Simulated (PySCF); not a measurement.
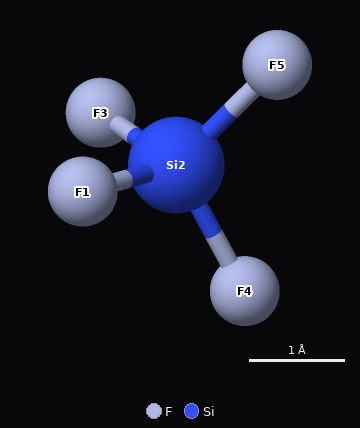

Figure 1. The structure as given in the input (ball-and-stick view, seen at a tilt; atoms are numbered from 1 in the order of the input).

Single-point calculation of SiF₄ (charge +1)

System: SiF₄, charge +1, multiplicity 2.
Method: RPA (PBE)/6-311+G**, UKS (PySCF 2.14.0).

The geometry is that of the parent species in another charge or spin state. The geometry comes from this level: PBE0-D4/def2-TZVP.

## Input file (input.py)
```python
from pyscf import gto, dft
from pyscf.gw.urpa import URPA

mol = gto.Mole()
mol.atom = '''
F      0.270609    -1.496531     2.529323
Si     0.000000     0.000000     0.000000
F     -1.978732     2.162640     0.343458
F     -0.901834    -1.828896    -2.133576
F      2.609957     1.162786    -0.739204
'''
mol.charge = 1
mol.spin = 1
mol.unit = 'bohr'
mol.max_memory = 1860
mol.verbose = 3
mol.basis = '6-311+g**'
mol.build()

ks = dft.UKS(mol, xc='pbe')
ks.conv_tol = 1e-10
ks.grids.level = 5
ks.kernel()
if not ks.converged:
    ks = ks.newton().run(ks.mo_coeff, ks.mo_occ)

rpa = URPA(ks, frozen=9)
rpa.kernel()
e_exx = ks.to_hf().energy_tot(ks.make_rdm1())
e_tot = e_exx + rpa.e_corr
print(f'total energy: {e_tot:.8f} hartree')
```

Run as:
```bash
OMP_NUM_THREADS=1 python input.py
```

## Log
```
WARN: HOMO -0.470046478938074 >= LUMO -0.470046478938074

WARN: HOMO -0.673511636764739 >= LUMO -0.672734750090585

WARN: HOMO -0.676353949103589 >= LUMO -0.675865266060115

WARN: HOMO -0.677027644365032 >= LUMO -0.676054873627544

WARN: HOMO -0.677168444768075 >= LUMO -0.676172326439438

WARN: HOMO -0.676448639592917 >= LUMO -0.675915679522894

WARN: HOMO -0.677000813689305 >= LUMO -0.676300199284413

SCF not converged.
SCF energy = -688.186025377938 after 50 cycles  <S^2> = 0.75194598  2S+1 = 2.001945
converged SCF energy = -688.186025384039  <S^2> = 0.75194598  2S+1 = 2.001945
E(URPA) = -687.790461049802  E_corr = -1.42907215257402  E_hf = -686.361388897228
total energy: -687.79345820 hartree
```

## Summary

```csv
quantity,value
outcome,converged
total energy,−687.793458 hartree
SCF energy,−688.186025 hartree
correlation energy,−1.429072 hartree
basis functions,118
⟨S²⟩,0.752
hardware,"1 thread of Arm Neoverse V1, 24 GiB of memory available, shared host"
wall time,2.8 min
peak memory,0.86 GiB
```

## Notes

Further notes kept with the run: dipole of an ion depends on the origin.
